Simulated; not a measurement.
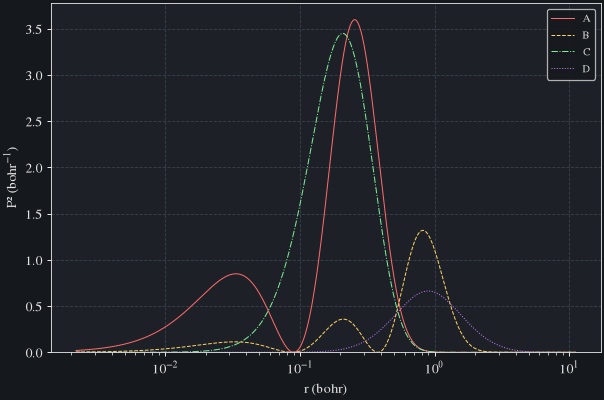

Atomic vanadium (V) in the configuration [Ar] 3d3 4s2. Theory: scalar-relativistic Kohn-Sham, SCAN, spin-unpolarised, spherical densities, finite nucleus (computed with the in-house radial solver).

```
Z 23
configuration [Ar] 3d3 4s2
relativity scalar-relativistic
functional scan,scan
spin unpolarised
nucleus finite rms 3.6002 fm
c 137.035999084
```

The plot shows the radial probability densities P² of 2p, 2s, 3s and 3d.

**Which curve belongs to which orbital?**

A is 2s; B is 3s; C is 2p; D is 3d. 2p: outer maximum at 0.208 bohr, ⟨r⟩ = 0.274 bohr, 0 nodes, eigenvalue −509.0 eV; 2s: outer maximum at 0.255 bohr, ⟨r⟩ = 0.307 bohr, 1 node, eigenvalue −611.1 eV; 3s: outer maximum at 0.819 bohr, ⟨r⟩ = 0.948 bohr, 2 nodes, eigenvalue −73.0 eV; 3d: outer maximum at 0.896 bohr, ⟨r⟩ = 1.45 bohr, 0 nodes, eigenvalue −5.02 eV.

Timing: the run behind this took 0.17 s of wall time on one thread (processor not recorded).
